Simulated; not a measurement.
## SnH2 (model cell, started as rutile), mode at q = (-0.5, -0.5, -0.5) of 793.6i cm⁻¹, pattern of space group no. 74: energy from the parent against largest atomic shift, fitted and tested on a withheld row

System: SnH2 (model cell, started as rutile), mode at q = (-0.5, -0.5, -0.5) of 793.6i cm⁻¹, pattern of space group no. 74, 4 Sn and 8 H in the cell. Cell as run: a = 6.071, b = 6.071, c = 6.071 Å, angles 111.1, 68.9, 73.7°, 12 atoms. From the study “SnH2 (model cell, started as rutile): a soft mode frozen in”.

Method: DFT PBE, scalar-relativistic, plane waves, PAW. Settings shared by all rows: cutoff 420 eV, Methfessel-Paxton occupations, smearing width 0.2 eV. Each path keeps the symmetry of its pattern, so a lower phase may lie along a pattern not tried. Spin-orbit coupling is left out, which can matter for the heavy elements here. The starting cell was built on a prototype and not taken from a measurement, so the phase need not exist.

Computed values, one withheld:

```tsv
largest atomic shift (Å)	energy from the parent (meV/atom)
0	0.00
0.04	-0.60
0.08	-2.31
0.14	-6.56
0.22	?
0.32	-23.40
0.45	-28.38
0.6	-12.82
```

**Question.** What energy from the parent should the row at largest atomic shift = 0.22 Å hold? Fit a suitable law to the other rows.

**Law.** Measured from the parent, where it is zero, the energy is expanded in even powers of the amplitude, as for a mode whose two signs are alike. In symbols, E = c2 u² + c4 u⁴ + c6 u⁶, with energy from the parent in meV/atom.

**Fit.** Least squares on 6 rows gives c2 = -342.058, c4 = 1188.32 and c6 = -936.492.

```tsv
largest atomic shift (Å)	computed	fit	computed − fit
0.04	-0.60	-0.544	-0.056
0.08	-2.31	-2.141	-0.169
0.14	-6.56	-6.255	-0.305
0.32	-23.40	-23.572	0.172
0.45	-28.38	-28.315	-0.065
0.6	-12.82	-12.828	0.008
```

The quadratic term is negative, so the parent is unstable along this mode; the fit's minimum lies at u = 0.429 Å, 28.5 meV/atom down.

**Prediction.** At largest atomic shift = 0.22 Å the law predicts -13.878 meV/atom. The computed value is -14.08 meV/atom, 0.202 below the prediction (1.5 % of it). The row lies between fitted rows, so this is an interpolation. The miss is about equal to the rms residual of the fit, 0.163.

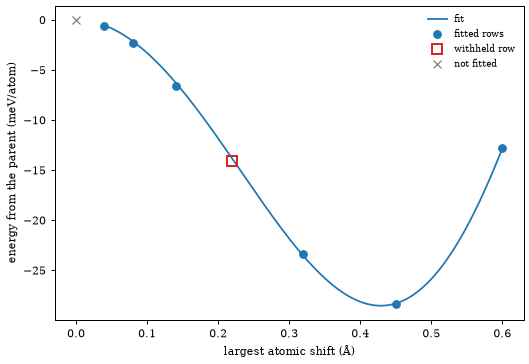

The rows, the fitted law and the withheld row.

Measured cost of this study's runs, whether or not they are used above (PBE, SnH2, cutoff 420 eV), all on 8 threads of Arm Neoverse N1, shared host:

| run | atoms | k-mesh | q-mesh | runs | wall time |
| --- | --- | --- | --- | --- | --- |
| SCF | 6 | 4×4×6 | – | 1 | 1.2 s |
| cell relaxation | 6 | 6×6×10 | – | 1 | 26 s |
| cell relaxation | 6 | 8×8×10 | – | 1 | 14 s |
| cell relaxation | 6 | 8×8×12 | – | 1 | 21 s |
| DFPT phonons | 6 | 8×8×12 | – | 1 | 53 s |
| DFPT phonons | 6 | 8×8×12 | 2×2×4 | 1 | 8.1 min |
| SCF | 12 | 8×8×6 | – | 25 | 6.9 to 19 s each |
| cell relaxation | 12 | 8×8×6 | – | 4 | 1.7 to 2.6 min each |
| SCF | 12 | 8×8×8 | – | 8 | 5.8 to 10 s each |

[Logs are printed without paths, hosts, clocks, repeated set-up lines and the standing remarks that a program may print on its own settings, such as how far it seeks lower states.]

[Hosts, paths, dates, database ids (printed as entryN), source tags and the programs' standing remarks are cut or masked in the printed files.]
